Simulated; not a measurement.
C₆H₁₅NbO₃Se

The calculation's input:

```
crystal:
  periodic: [false, false, false]
  atoms:
    - {symbol: Nb, position_ang: [-0.001439, -0.009218, -0.101934]}
    - {symbol: Se, position_ang: [0.058868, -0.031181, 2.208223]}
    - {symbol: O, position_ang: [1.527117, 0.870348, -0.745586]}
    - {symbol: C, position_ang: [2.754053, 1.511702, -0.459976]}
    - {symbol: C, position_ang: [3.747219, 0.551176, 0.162169]}
    - {symbol: H, position_ang: [3.142708, 1.921167, -1.409751]}
    - {symbol: H, position_ang: [2.560882, 2.364909, 0.216277]}
    - {symbol: H, position_ang: [4.699272, 1.064515, 0.370162]}
    - {symbol: H, position_ang: [3.352226, 0.153798, 1.110481]}
    - {symbol: H, position_ang: [3.949073, -0.292864, -0.515845]}
    - {symbol: O, position_ang: [-1.548381, 0.898719, -0.657107]}
    - {symbol: C, position_ang: [-2.692309, 1.642849, -0.287513]}
    - {symbol: C, position_ang: [-2.309463, 2.981773, 0.309836]}
    - {symbol: H, position_ang: [-3.307791, 1.777162, -1.195184]}
    - {symbol: H, position_ang: [-3.285281, 1.049890, 0.433167]}
    - {symbol: H, position_ang: [-3.211012, 3.553022, 0.581987]}
    - {symbol: H, position_ang: [-1.703824, 2.835713, 1.218246]}
    - {symbol: H, position_ang: [-1.726021, 3.576613, -0.410292]}
    - {symbol: O, position_ang: [-0.035640, -1.779404, -0.726819]}
    - {symbol: C, position_ang: [-0.094596, -3.156854, -0.414186]}
    - {symbol: C, position_ang: [-1.417689, -3.520178, 0.228849]}
    - {symbol: H, position_ang: [0.053919, -3.716782, -1.355025]}
    - {symbol: H, position_ang: [0.746957, -3.405708, 0.258466]}
    - {symbol: H, position_ang: [-1.451141, -4.597294, 0.456623]}
    - {symbol: H, position_ang: [-1.551706, -2.962189, 1.169066]}
    - {symbol: H, position_ang: [-2.256001, -3.281694, -0.444341]}
basis:
  gaussian: {orbitals: def2-TZVP, initial_orbitals: start.molden}
hamiltonian: {xc: pbe0, dispersion: d4}
scf: {omitted_lower_state_checks: [starts]}
output: {forces: true, orbitals: {seedname: orbitals}}
```

Run with:

```sh
dft run in.yaml --threads 4 --pin off --events-out ev --progress --plain --max-ram 6963MiB
```

Geometry: r2SCAN-D4/def2-SVP; core potentials replace the inner electrons of Nb.

Computed with RKS PBE0-D4/def2-TZVP.

Q: Predict the electron density and electron localisation function between the atoms.

A: C–O (1.41 Å): the density is about 2 e/Å³ at the midpoint, with its minimum of 1.7 e/Å³ about 0.5 Å from C; the ELF peaks at about 0.85 between the atoms; a shared but strongly polarised pair.
C–C (1.52 Å): ρ is about 1.7 e/Å³ halfway; the ELF peaks at about 0.95 between the atoms, as expected for a shared electron pair.
C–H (1.10 Å): ρ at the midpoint is about 1.9 e/Å³; the ELF climbs to about 1 towards the hydrogen, as it does in any bond to H (a covalent bond by its length).

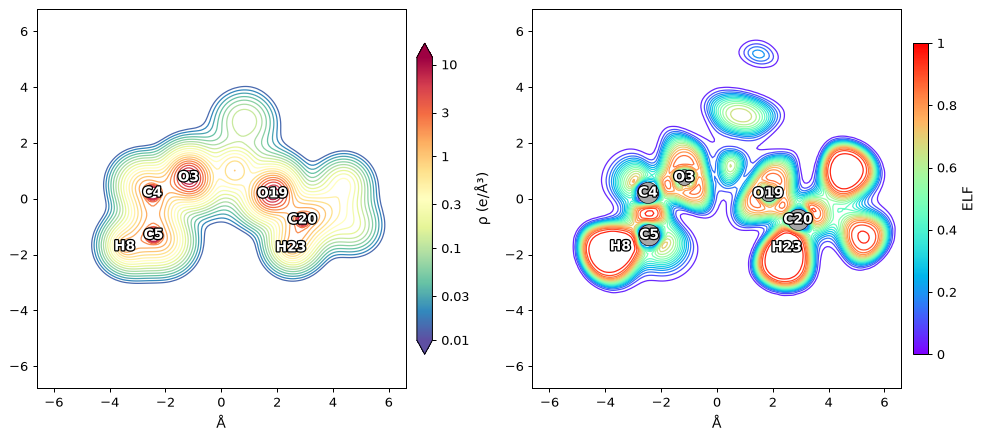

Computed electron density and electron localisation function on the plane of atoms C4, C5 and H8, in this order. Grey discs cover the atomic cores in the ELF map. 

Time and hardware: the PBE0-D4/def2-TZVP single point behind this (26 atoms in its input) took 45 s (wall time) on 4 threads of Arm Neoverse V2. The host was shared with other jobs. The program was a development build.
